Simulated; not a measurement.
# The band structure of 1T-CdCl₂ bilayer in an electric field

1T-CdCl₂ bilayer; a = 3.851 Å in the plane. A PBE calculation by the program (a plane-wave cutoff of 420 eV and 12 × 12 × 1 k-points). The field stands at right angles to the layer. Each panel has its zero at its own valence-band top.

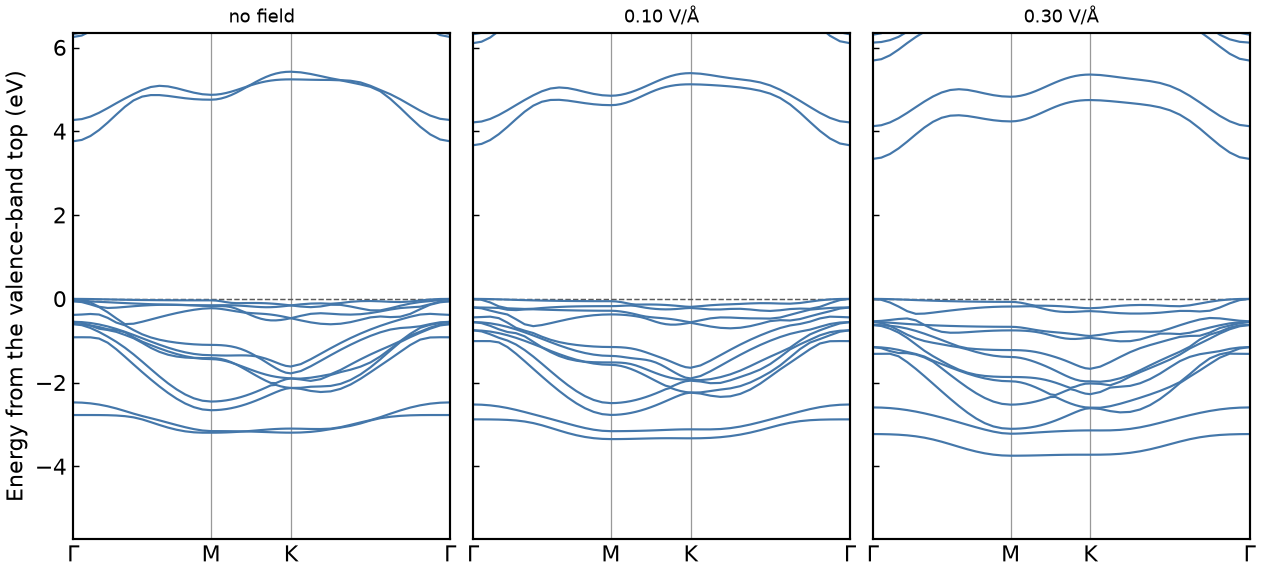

| field | gap on the path (eV) | smallest vertical gap (eV) | valence top | conduction bottom |
| --- | --- | --- | --- | --- |
| no field | 3.76 | 3.76 | Γ | Γ |
| 0.10 V/Å | 3.67 | 3.67 | Γ | Γ |
| 0.30 V/Å | 3.34 | 3.34 | Γ | Γ |

The gap on this path is largest with no field, 3.76 eV, and smallest with 0.30 V/Å, 3.34 eV. PBE as a rule gives too small a gap, so the measured one is probably larger. Spin–orbit coupling isn't included.

Measured cost of the runs behind these results (PBE-D3(BJ), CdCl2, 6 atoms, k-mesh 12×12×1, cutoff 420 eV), all on 2 threads of Intel Xeon at 2.50GHz (Skylake/Cascade Lake), shared host:

| run | runs | wall time |
| --- | --- | --- |
| SCF, bands and DOS | 1 | 50 s |
| SCF and bands | 2 | 54 to 55 s each |
